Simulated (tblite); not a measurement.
## C6H12O2: geometry relaxation

System: C6H12O2.
Method: GFN2-xTB geometry optimisation, gas phase (tblite 0.8.0).

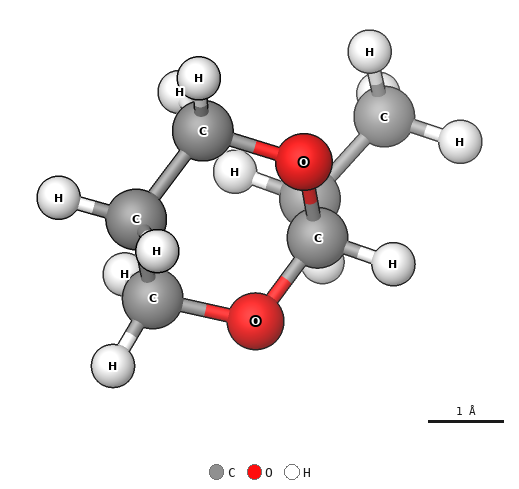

The input geometry (ball-and-stick view, seen at a tilt).

**Key numbers**

- outcome: converged
- total energy: −737.6467 eV
- hardware: 1 CPU thread, shared host
- wall time: 0.55 s
- peak memory: 0.18 GiB

**Input file**
```
{"job": {"xc": "GFN2-xTB", "basis": "xTB", "kind": "relax"}, "charge": 0, "multiplicity": 1}
C      2.487800     0.520100    -0.498800
C      1.497900    -0.226400     0.382700
C      0.368200     0.659600     0.896700
O     -0.474700     0.000300     1.831000
C     -1.345100    -0.964900     1.254900
C     -2.178300    -0.318100     0.152000
C     -1.248800     0.369100    -0.838100
O     -0.380300     1.276700    -0.155100
H      2.918900     1.373300     0.032900
H      3.292600    -0.138300    -0.800200
H      1.984700     0.890600    -1.405000
H      1.113100    -1.090600    -0.168200
H      2.030100    -0.649900     1.264100
H      0.819500     1.490700     1.444200
H     -2.002700    -1.342100     2.036100
H     -0.767600    -1.809700     0.878100
H     -2.808900    -1.050800    -0.341300
H     -2.820900     0.437000     0.610500
H     -1.836700     0.943200    -1.552800
H     -0.654000    -0.359000    -1.396600
```

The first line tells a small driver script what to run in tblite; the rest is the geometry in Å.

Command:
```bash
OMP_NUM_THREADS=1 python <driver script> task.json out
```

**What the program printed**
```
step      E/eV     max force
  0    -737.57548    1.033
  1    -737.60643    0.314
  2    -737.61400    0.293
  3    -737.62658    0.283
  4    -737.63371    0.197
  5    -737.63741    0.105
  6    -737.63887    0.068
  7    -737.63997    0.069
  8    -737.64079    0.058
  9    -737.64138    0.055
 10    -737.64176    0.051
 11    -737.64202    0.035
 12    -737.64202    0.035
 13    -737.64213    0.033
 14    -737.64235    0.035
 15    -737.64247    0.033
 16    -737.64262    0.024
 17    -737.64273    0.027
 18    -737.64289    0.034
 19    -737.64307    0.035
 20    -737.64324    0.028
 21    -737.64335    0.025
 22    -737.64344    0.022
 23    -737.64354    0.029
 24    -737.64366    0.030
 25    -737.64376    0.027
 26    -737.64384    0.020
 27    -737.64390    0.017
 28    -737.64397    0.021
 29    -737.64406    0.024
 30    -737.64417    0.027
 31    -737.64430    0.032
 32    -737.64445    0.031
 33    -737.64461    0.030
 34    -737.64478    0.030
 35    -737.64493    0.030
 36    -737.64503    0.024
 37    -737.64510    0.019
 38    -737.64515    0.018
 39    -737.64521    0.022
 40    -737.64529    0.024
 41    -737.64537    0.023
 42    -737.64545    0.024
 43    -737.64554    0.021
 44    -737.64561    0.018
 45    -737.64568    0.018
 46    -737.64573    0.015
 47    -737.64579    0.018
 48    -737.64583    0.020
 49    -737.64586    0.011
 50    -737.64587    0.009
 51    -737.64589    0.010
 52    -737.64591    0.014
 53    -737.64593    0.014
 54    -737.64596    0.015
 55    -737.64599    0.013
 56    -737.64602    0.019
 57    -737.64607    0.024
 58    -737.64612    0.018
 59    -737.64617    0.014
 60    -737.64622    0.017
 61    -737.64628    0.028
 62    -737.64635    0.030
 63    -737.64641    0.017
 64    -737.64645    0.016
 65    -737.64649    0.015
 66    -737.64653    0.020
 67    -737.64656    0.015
 68    -737.64658    0.009
 69    -737.64659    0.008
 70    -737.64660    0.014
 71    -737.64661    0.013
 72    -737.64662    0.007
 73    -737.64663    0.005
 74    -737.64663    0.007
 75    -737.64664    0.010
 76    -737.64665    0.010
 77    -737.64666    0.007
 78    -737.64667    0.008
 79    -737.64667    0.009
 80    -737.64668    0.010
 81    -737.64669    0.007
 82    -737.64670    0.006
 83    -737.64670    0.006
 84    -737.64671    0.006
 85    -737.64671    0.006
 86    -737.64672    0.005
 87    -737.64672    0.005
 88    -737.64672    0.004
 89    -737.64673    0.004
```

**Trajectory as extended XYZ (Å, eV, eV/Å), 12 frames, from step=0 to step=89**
```
20
Properties=species:S:1:pos:R:3:forces:R:3 step=0 energy=-737.57548
C     2.4878    0.5201   -0.4988   -0.2390   0.4240  -0.2160
C     1.4979   -0.2264    0.3827    0.5640  -0.8030   0.3230
C     0.3682    0.6596    0.8967   -0.7650   0.0380  -0.3440
O    -0.4747    0.0003    1.8310    0.1460   0.0880  -0.1110
C    -1.3451   -0.9649    1.2549    0.0860   0.2550  -0.1250
C    -2.1783   -0.3181    0.1520   -0.1180   0.0340   0.1410
C    -1.2488    0.3691   -0.8381    0.2670   0.1730   0.2520
O    -0.3803    1.2767   -0.1551    0.0220  -0.4490   0.2250
H     2.9189    1.3733    0.0329   -0.1260  -0.1470  -0.1060
H     3.2926   -0.1383   -0.8002    0.0960  -0.1030  -0.0340
H     1.9847    0.8906   -1.4050    0.1820  -0.0660   0.3610
H     1.1131   -1.0906   -0.1682   -0.0850   0.1340  -0.0210
H     2.0301   -0.6499    1.2641   -0.3230   0.3370  -0.3520
H     0.8195    1.4907    1.4442   -0.1310   0.1300   0.0900
H    -2.0027   -1.3421    2.0361    0.1000   0.1490   0.2930
H    -0.7676   -1.8097    0.8781    0.1280  -0.1790  -0.2100
H    -2.8089   -1.0508   -0.3413   -0.0110  -0.1400  -0.1110
H    -2.8209    0.4370    0.6105    0.0250   0.0270  -0.0110
H    -1.8367    0.9432   -1.5528    0.1350   0.2750  -0.0040
H    -0.6540   -0.3590   -1.3966    0.0470  -0.1790  -0.0410
20
Properties=species:S:1:pos:R:3:forces:R:3 step=8 energy=-737.64079
C     2.4823    0.5193   -0.4996   -0.0070   0.0070   0.0080
C     1.5024   -0.2459    0.3818    0.0550  -0.0190  -0.0050
C     0.3560    0.6522    0.8845   -0.0010   0.0140  -0.0290
O    -0.4642   -0.0066    1.8209    0.0220   0.0410  -0.0080
C    -1.3397   -0.9610    1.2498    0.0250   0.0260   0.0180
C    -2.1875   -0.3198    0.1531   -0.0130   0.0220   0.0010
C    -1.2426    0.3641   -0.8332    0.0310   0.0330   0.0080
O    -0.3777    1.2540   -0.1527    0.0260  -0.0430   0.0240
H     2.9026    1.3665    0.0383   -0.0160  -0.0260   0.0060
H     3.2958   -0.1361   -0.8070   -0.0380   0.0370  -0.0030
H     1.9801    0.8970   -1.3879    0.0030  -0.0030   0.0330
H     1.1031   -1.0944   -0.1775    0.0050   0.0200   0.0310
H     2.0114   -0.6323    1.2672   -0.0180  -0.0160  -0.0210
H     0.7852    1.4957    1.4399    0.0250   0.0120   0.0020
H    -1.9591   -1.3104    2.0776   -0.0020  -0.0220   0.0120
H    -0.7703   -1.8107    0.8498   -0.0120  -0.0430  -0.0280
H    -2.8026   -1.0637   -0.3503   -0.0020  -0.0160  -0.0020
H    -2.8268    0.4383    0.6062   -0.0490   0.0070  -0.0020
H    -1.7900    0.9884   -1.5413   -0.0110  -0.0080  -0.0340
H    -0.6635   -0.3842   -1.3927   -0.0200  -0.0230  -0.0100
20
Properties=species:S:1:pos:R:3:forces:R:3 step=16 energy=-737.64262
C     2.4816    0.5201   -0.4965   -0.0020   0.0100  -0.0060
C     1.5053   -0.2489    0.3834    0.0190  -0.0020  -0.0040
C     0.3601    0.6520    0.8832   -0.0010   0.0040  -0.0110
O    -0.4615   -0.0037    1.8197    0.0100   0.0030  -0.0010
C    -1.3382   -0.9577    1.2498   -0.0060   0.0120   0.0090
C    -2.1902   -0.3163    0.1549    0.0010   0.0010  -0.0120
C    -1.2428    0.3641   -0.8328    0.0110   0.0110  -0.0040
O    -0.3724    1.2507   -0.1558    0.0100  -0.0100   0.0000
H     2.9004    1.3658    0.0436    0.0010  -0.0170   0.0170
H     3.2942   -0.1308   -0.8121   -0.0090   0.0150   0.0000
H     1.9756    0.9012   -1.3802   -0.0130   0.0080   0.0070
H     1.1018   -1.0949   -0.1754    0.0150   0.0010   0.0110
H     2.0129   -0.6372    1.2680   -0.0080  -0.0150  -0.0070
H     0.7911    1.4968    1.4363    0.0100   0.0010  -0.0020
H    -1.9541   -1.3101    2.0790   -0.0090  -0.0070   0.0150
H    -0.7752   -1.8112    0.8444   -0.0020   0.0140  -0.0060
H    -2.7990   -1.0653   -0.3492   -0.0120  -0.0060   0.0000
H    -2.8376    0.4386    0.6041    0.0010  -0.0100  -0.0060
H    -1.7875    0.9869   -1.5451   -0.0070   0.0020  -0.0060
H    -0.6698   -0.3896   -1.3924   -0.0120  -0.0160   0.0070
20
Properties=species:S:1:pos:R:3:forces:R:3 step=24 energy=-737.64366
C     2.4805    0.5242   -0.4928    0.0040   0.0000   0.0030
C     1.5090   -0.2546    0.3839    0.0200  -0.0110  -0.0090
C     0.3644    0.6489    0.8805   -0.0160  -0.0040  -0.0160
O    -0.4608    0.0016    1.8191   -0.0020   0.0060  -0.0030
C    -1.3403   -0.9515    1.2516    0.0010   0.0050   0.0020
C    -2.1938   -0.3142    0.1557    0.0000   0.0100  -0.0110
C    -1.2441    0.3603   -0.8340    0.0190   0.0120   0.0010
O    -0.3657    1.2444   -0.1632    0.0000  -0.0200   0.0160
H     2.9030    1.3608    0.0590   -0.0040  -0.0080  -0.0070
H     3.2922   -0.1200   -0.8234   -0.0150   0.0040  -0.0030
H     1.9648    0.9166   -1.3666    0.0140   0.0110   0.0240
H     1.1097   -1.1010   -0.1770   -0.0050   0.0090  -0.0060
H     2.0161   -0.6475    1.2671   -0.0060   0.0120  -0.0050
H     0.8000    1.4951    1.4288   -0.0120  -0.0050  -0.0050
H    -1.9536   -1.3062    2.0818   -0.0040   0.0010   0.0130
H    -0.7772   -1.8017    0.8415    0.0070  -0.0180   0.0050
H    -2.7999   -1.0666   -0.3470   -0.0070  -0.0040   0.0050
H    -2.8452    0.4394    0.5997    0.0060   0.0080   0.0060
H    -1.7859    0.9842   -1.5477   -0.0010  -0.0060  -0.0040
H    -0.6783   -0.4015   -1.3900    0.0000  -0.0020  -0.0050
20
Properties=species:S:1:pos:R:3:forces:R:3 step=32 energy=-737.64445
C     2.4821    0.5296   -0.4876    0.0000   0.0080   0.0000
C     1.5110   -0.2588    0.3805    0.0100   0.0010  -0.0050
C     0.3648    0.6431    0.8746   -0.0150   0.0220  -0.0040
O    -0.4603    0.0023    1.8169    0.0010   0.0140   0.0030
C    -1.3435   -0.9502    1.2553    0.0140   0.0060  -0.0030
C    -2.1943   -0.3138    0.1560   -0.0040   0.0070   0.0020
C    -1.2438    0.3532   -0.8391    0.0060  -0.0070   0.0090
O    -0.3627    1.2366   -0.1716   -0.0110  -0.0180   0.0080
H     2.9126    1.3525    0.0781    0.0200  -0.0160   0.0020
H     3.2853   -0.1138   -0.8399   -0.0110   0.0160   0.0030
H     1.9614    0.9475   -1.3461    0.0090  -0.0070   0.0010
H     1.1146   -1.1021   -0.1871    0.0010   0.0040   0.0050
H     2.0151   -0.6515    1.2652   -0.0050  -0.0100  -0.0160
H     0.7992    1.4911    1.4193    0.0110   0.0180   0.0120
H    -1.9556   -1.2984    2.0898   -0.0100   0.0060  -0.0150
H    -0.7807   -1.8034    0.8514   -0.0040  -0.0290  -0.0110
H    -2.8079   -1.0649   -0.3397    0.0020   0.0010  -0.0030
H    -2.8383    0.4466    0.5989   -0.0070   0.0100   0.0060
H    -1.7824    0.9779   -1.5552   -0.0090  -0.0220   0.0090
H    -0.6817   -0.4127   -1.3931    0.0040  -0.0020  -0.0020
20
Properties=species:S:1:pos:R:3:forces:R:3 step=40 energy=-737.64529
C     2.4865    0.5379   -0.4811    0.0080   0.0020  -0.0040
C     1.5122   -0.2585    0.3757    0.0080  -0.0030  -0.0030
C     0.3651    0.6422    0.8697   -0.0170   0.0120  -0.0100
O    -0.4587    0.0029    1.8141    0.0070   0.0020   0.0060
C    -1.3457   -0.9495    1.2577    0.0050   0.0040   0.0090
C    -2.1948   -0.3138    0.1576   -0.0080   0.0010   0.0060
C    -1.2431    0.3416   -0.8425   -0.0120  -0.0040   0.0030
O    -0.3635    1.2298   -0.1794   -0.0070  -0.0200  -0.0120
H     2.9369    1.3375    0.1019    0.0070  -0.0010   0.0000
H     3.2767   -0.1055   -0.8600    0.0020  -0.0090   0.0030
H     1.9630    0.9846   -1.3229    0.0040   0.0050   0.0000
H     1.1168   -1.0968   -0.1996   -0.0060   0.0060  -0.0080
H     2.0125   -0.6614    1.2577   -0.0030   0.0000   0.0000
H     0.7984    1.4938    1.4106    0.0030   0.0020   0.0110
H    -1.9624   -1.2870    2.0928   -0.0010  -0.0070   0.0080
H    -0.7902   -1.8110    0.8601    0.0050  -0.0010  -0.0100
H    -2.8177   -1.0617   -0.3309    0.0030  -0.0030  -0.0070
H    -2.8290    0.4555    0.5999   -0.0120   0.0020  -0.0010
H    -1.7853    0.9586   -1.5619    0.0070   0.0060  -0.0080
H    -0.6827   -0.4287   -1.3927    0.0070   0.0070   0.0150
20
Properties=species:S:1:pos:R:3:forces:R:3 step=48 energy=-737.64583
C     2.4949    0.5427   -0.4769    0.0020   0.0000   0.0010
C     1.5124   -0.2549    0.3697   -0.0020  -0.0080   0.0010
C     0.3640    0.6437    0.8652   -0.0170   0.0100  -0.0020
O    -0.4567    0.0035    1.8121   -0.0030   0.0010   0.0040
C    -1.3482   -0.9477    1.2608    0.0020   0.0040  -0.0020
C    -2.2005   -0.3135    0.1613    0.0050  -0.0010  -0.0040
C    -1.2465    0.3337   -0.8422    0.0000   0.0040   0.0030
O    -0.3675    1.2264   -0.1845   -0.0050  -0.0020  -0.0030
H     2.9623    1.3239    0.1171    0.0000   0.0030   0.0060
H     3.2724   -0.1067   -0.8718    0.0020  -0.0060   0.0010
H     1.9734    1.0125   -1.3073    0.0050   0.0040  -0.0040
H     1.1153   -1.0855   -0.2153   -0.0030  -0.0060  -0.0070
H     2.0061   -0.6685    1.2502    0.0020  -0.0010   0.0050
H     0.7941    1.4969    1.4061    0.0120   0.0040  -0.0010
H    -1.9612   -1.2840    2.0995    0.0030   0.0010  -0.0030
H    -0.7956   -1.8101    0.8602    0.0020   0.0010  -0.0010
H    -2.8230   -1.0631   -0.3257   -0.0010   0.0000   0.0050
H    -2.8348    0.4584    0.5999    0.0050  -0.0100  -0.0020
H    -1.7830    0.9454   -1.5706   -0.0020  -0.0030   0.0030
H    -0.6830   -0.4423   -1.3811   -0.0080   0.0050   0.0010
20
Properties=species:S:1:pos:R:3:forces:R:3 step=56 energy=-737.64602
C     2.4981    0.5426   -0.4740    0.0020   0.0000   0.0010
C     1.5096   -0.2544    0.3664    0.0010  -0.0040   0.0010
C     0.3628    0.6461    0.8625   -0.0160   0.0070  -0.0070
O    -0.4575    0.0082    1.8115    0.0040  -0.0100  -0.0010
C    -1.3462   -0.9465    1.2613   -0.0040   0.0040  -0.0040
C    -2.2014   -0.3156    0.1624    0.0010   0.0060  -0.0020
C    -1.2498    0.3330   -0.8425    0.0030   0.0000   0.0030
O    -0.3715    1.2277   -0.1859    0.0010  -0.0060  -0.0110
H     2.9688    1.3175    0.1259    0.0060  -0.0030   0.0040
H     3.2711   -0.1111   -0.8704    0.0090   0.0040   0.0020
H     1.9835    1.0217   -1.3035   -0.0060  -0.0050   0.0000
H     1.1134   -1.0827   -0.2226   -0.0050  -0.0010  -0.0020
H     2.0002   -0.6704    1.2476   -0.0020  -0.0070  -0.0010
H     0.7975    1.4987    1.4010   -0.0070   0.0050  -0.0020
H    -1.9584   -1.2843    2.0999    0.0080  -0.0010   0.0020
H    -0.7918   -1.8073    0.8597    0.0050   0.0040   0.0080
H    -2.8243   -1.0667   -0.3220    0.0070   0.0020   0.0010
H    -2.8362    0.4553    0.6015   -0.0030   0.0000   0.0020
H    -1.7872    0.9425   -1.5722   -0.0020  -0.0030   0.0110
H    -0.6860   -0.4436   -1.3798   -0.0010   0.0070  -0.0060
20
Properties=species:S:1:pos:R:3:forces:R:3 step=64 energy=-737.64645
C     2.5079    0.5404   -0.4639    0.0020  -0.0010   0.0030
C     1.5031   -0.2552    0.3584    0.0010   0.0080   0.0060
C     0.3596    0.6521    0.8519   -0.0010   0.0030   0.0040
O    -0.4568    0.0204    1.8083    0.0000  -0.0080  -0.0040
C    -1.3394   -0.9430    1.2640   -0.0050  -0.0010  -0.0050
C    -2.2017   -0.3197    0.1665   -0.0050  -0.0030  -0.0020
C    -1.2590    0.3317   -0.8449   -0.0040  -0.0040   0.0000
O    -0.3778    1.2289   -0.1966    0.0020  -0.0040  -0.0040
H     2.9858    1.2989    0.1515   -0.0070   0.0040  -0.0070
H     3.2764   -0.1162   -0.8647   -0.0030  -0.0030   0.0000
H     2.0037    1.0373   -1.2896    0.0060  -0.0020   0.0060
H     1.1043   -1.0748   -0.2415    0.0050   0.0150   0.0010
H     1.9808   -0.6831    1.2411   -0.0020  -0.0080  -0.0020
H     0.7953    1.5082    1.3836    0.0110   0.0010   0.0020
H    -1.9461   -1.2855    2.1048    0.0050   0.0060   0.0010
H    -0.7777   -1.7993    0.8627   -0.0050  -0.0010   0.0050
H    -2.8219   -1.0750   -0.3140    0.0010  -0.0070  -0.0020
H    -2.8401    0.4479    0.6062    0.0030   0.0010   0.0030
H    -1.8056    0.9386   -1.5697    0.0030   0.0030   0.0020
H    -0.6960   -0.4419   -1.3873   -0.0080  -0.0020  -0.0060
20
Properties=species:S:1:pos:R:3:forces:R:3 step=72 energy=-737.64662
C     2.5129    0.5405   -0.4586    0.0010   0.0000  -0.0010
C     1.5018   -0.2542    0.3564   -0.0020   0.0030  -0.0030
C     0.3594    0.6546    0.8482    0.0040  -0.0040   0.0040
O    -0.4559    0.0245    1.8063   -0.0020  -0.0020   0.0000
C    -1.3372   -0.9417    1.2649   -0.0020  -0.0020   0.0010
C    -2.2027   -0.3221    0.1677    0.0000  -0.0020   0.0030
C    -1.2633    0.3300   -0.8465   -0.0030   0.0000   0.0000
O    -0.3790    1.2272   -0.2021    0.0030   0.0010   0.0010
H     2.9932    1.2942    0.1608   -0.0030  -0.0010  -0.0020
H     3.2781   -0.1188   -0.8614    0.0030   0.0020   0.0020
H     2.0127    1.0438   -1.2826    0.0040   0.0000   0.0020
H     1.1010   -1.0668   -0.2512    0.0050  -0.0020  -0.0010
H     1.9729   -0.6911    1.2384    0.0000   0.0010  -0.0060
H     0.7963    1.5119    1.3772   -0.0010   0.0000  -0.0010
H    -1.9411   -1.2829    2.1081   -0.0030   0.0020  -0.0010
H    -0.7748   -1.7981    0.8651   -0.0020   0.0020   0.0030
H    -2.8214   -1.0801   -0.3109    0.0010   0.0010   0.0020
H    -2.8415    0.4446    0.6082   -0.0010  -0.0010  -0.0020
H    -1.8122    0.9387   -1.5679   -0.0020   0.0010  -0.0010
H    -0.7043   -0.4434   -1.3933    0.0000   0.0000   0.0000
20
Properties=species:S:1:pos:R:3:forces:R:3 step=80 energy=-737.64668
C     2.5166    0.5416   -0.4563    0.0010   0.0020   0.0010
C     1.5020   -0.2545    0.3531    0.0000   0.0020  -0.0010
C     0.3594    0.6540    0.8458    0.0080  -0.0050   0.0020
O    -0.4551    0.0254    1.8058   -0.0020  -0.0010  -0.0050
C    -1.3379   -0.9406    1.2668   -0.0020  -0.0030  -0.0020
C    -2.2037   -0.3229    0.1689   -0.0020  -0.0030   0.0030
C    -1.2659    0.3291   -0.8468   -0.0030  -0.0010   0.0000
O    -0.3795    1.2256   -0.2047    0.0000   0.0030   0.0030
H     2.9960    1.2929    0.1664   -0.0020   0.0020   0.0040
H     3.2825   -0.1174   -0.8582    0.0010   0.0010  -0.0010
H     2.0201    1.0484   -1.2804    0.0000  -0.0020  -0.0030
H     1.1025   -1.0645   -0.2587   -0.0010   0.0010   0.0020
H     1.9715   -0.6951    1.2341   -0.0040   0.0000   0.0000
H     0.7964    1.5121    1.3737    0.0010  -0.0020  -0.0020
H    -1.9430   -1.2794    2.1102    0.0060   0.0020   0.0010
H    -0.7762   -1.7983    0.8688   -0.0040   0.0010   0.0010
H    -2.8215   -1.0826   -0.3083   -0.0010   0.0010  -0.0010
H    -2.8440    0.4432    0.6083    0.0010   0.0010   0.0000
H    -1.8162    0.9385   -1.5665   -0.0020   0.0000  -0.0040
H    -0.7092   -0.4448   -1.3953    0.0030  -0.0010   0.0000
20
Properties=species:S:1:pos:R:3:forces:R:3 step=89 energy=-737.64673
C     2.5191    0.5424   -0.4550    0.0000   0.0000   0.0000
C     1.5021   -0.2548    0.3504    0.0000   0.0000  -0.0010
C     0.3598    0.6535    0.8438    0.0030  -0.0010   0.0010
O    -0.4536    0.0250    1.8045   -0.0010   0.0000  -0.0020
C    -1.3384   -0.9405    1.2677   -0.0010   0.0000  -0.0010
C    -2.2049   -0.3234    0.1697    0.0000   0.0000   0.0020
C    -1.2677    0.3288   -0.8466   -0.0010  -0.0010   0.0000
O    -0.3807    1.2256   -0.2053    0.0000   0.0010   0.0010
H     2.9948    1.2940    0.1703   -0.0020   0.0010   0.0000
H     3.2876   -0.1153   -0.8541    0.0000   0.0000   0.0020
H     2.0257    1.0486   -1.2813   -0.0010   0.0000   0.0000
H     1.1028   -1.0635   -0.2633    0.0000   0.0010  -0.0010
H     1.9694   -0.6973    1.2315   -0.0010  -0.0020   0.0000
H     0.7978    1.5112    1.3712   -0.0010   0.0010   0.0000
H    -1.9422   -1.2764    2.1132    0.0000  -0.0020  -0.0030
H    -0.7789   -1.8000    0.8704   -0.0010   0.0020   0.0010
H    -2.8226   -1.0832   -0.3075    0.0020   0.0010   0.0020
H    -2.8455    0.4426    0.6089    0.0020   0.0010   0.0010
H    -1.8189    0.9378   -1.5660    0.0010   0.0000  -0.0020
H    -0.7107   -0.4446   -1.3955    0.0000  -0.0020   0.0000
```

Hardware: one thread of AMD EPYC 7B13. The machine was shared with other jobs.
